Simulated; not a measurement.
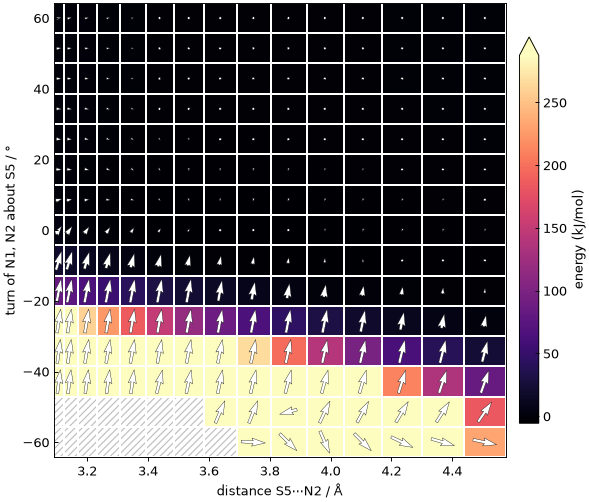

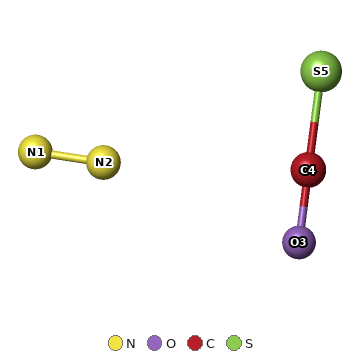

Energy landscape of the pair N₂···COS. The turn is about an axis along (−0.51, −0.86, −0.07) in the frame of the relaxed pair, normal to the line between the partners. The first coordinate is: distance S5···N2; the second: turn of N1, N2 about S5. The grid has 15 × 15 points. At 15 points there is no value (left out of the scan, as a rule where atoms come close). Energies are in kJ/mol, from the two partners far apart, frozen as in the relaxed pair, each in its own basis (no counterpoise correction). Energies and slopes of some neighbouring points disagree (a jump in structure or state, or too coarse a mesh). The calculation used RKS PBE0-D4/def2-SVPD.

In the figure: one coloured cell a grid point, arrows along the force (downhill), their lengths compressed, one colour for all values above the top of the scale, hatched blanks where no value was computed. The second picture is the structure at the lowest point.

> What does the map say about the system?

The lowest grid point is at distance S5···N2 = 3.746 Å, turn of N1, N2 about S5 = 0.0°, −6 kJ/mol from the two partners far apart, frozen as in the relaxed pair, each in its own basis (no counterpoise correction). The highest grid point, distance S5···N2 = 3.107 Å, turn of N1, N2 about S5 = −42.9°, lies 1720 kJ/mol above the lowest. At the highest point the unbonded atoms N2···O3 come to 0.96 Å, against 3.37 Å at the lowest; the sum of their van der Waals radii is about 3.2 Å.

Time for the 210 points that were run: 16 min on 1 thread of Arm Neoverse V2 (shared host).
